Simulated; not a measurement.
# Zone-centre vibrations of SnO₂

SnO₂ in the trigonal space group P3̄m1, a = 3.228 Å and c = 5.524 Å. Zone-centre modes computed with PBE by linear response (a plane-wave cutoff of 420 eV and 9 × 9 × 6 k-points), at the computed lattice constants. Each line is drawn with a width of 10 cm⁻¹, chosen for the plot; the lines are those of transverse modes, and the longitudinal ones of polar modes lie higher.

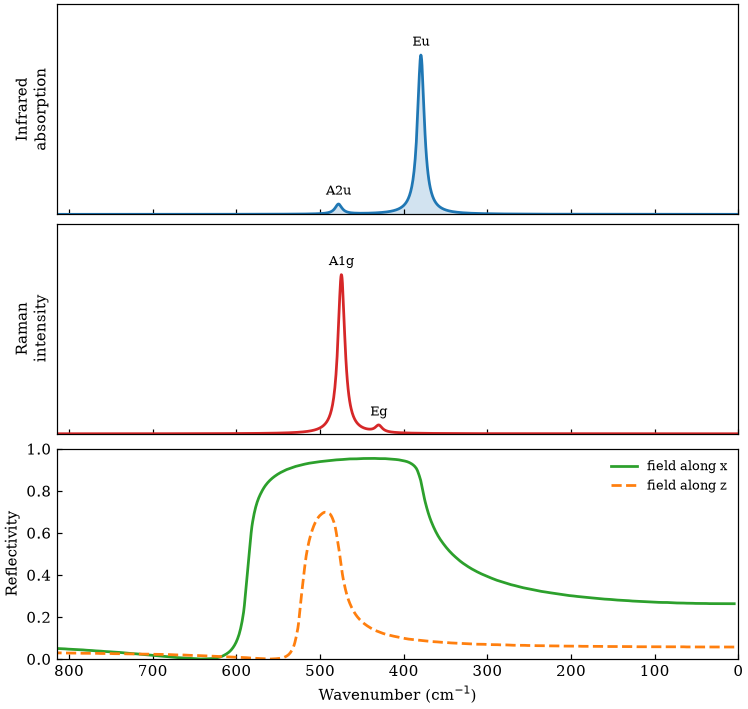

**At which wavenumber is the strongest infrared line?** 379.5 cm⁻¹.

**How many lines does the infrared spectrum show, counting those above 3 % of the strongest?** Two, although there are 6 optical modes at the zone centre.

**Is there a mode that shows in both spectra, and what does that say about the crystal?** No. That fits a crystal with a centre of inversion.

| frequency (cm⁻¹) | modes | symmetry | infrared (strongest = 100) | Raman (strongest = 100) |
| --- | --- | --- | --- | --- |
| 379.5 | 2 | Eu | 100 | 0 |
| 429.9 | 2 | Eg | 0 | 4.3 |
| 474.5 | 1 | A1g | 0 | 100 |
| 478.0 | 1 | A2u | 6.2 | 0 |

With the field along x more than 80 % of the light is reflected from about 375 to 570 cm⁻¹: the reststrahlen band. The reflectivity treats each mode as an oscillator whose damping is assumed to be 2 % of its frequency.

The structure was drawn up for calculations; no measured crystal of this kind stands behind it.

Measured cost: 7.7 min on 4 threads of Arm Neoverse V2, shared host (DFPT phonons and Raman tensors, PBE, SnO2, 3 atoms, k-mesh 9×9×6, cutoff 420 eV).
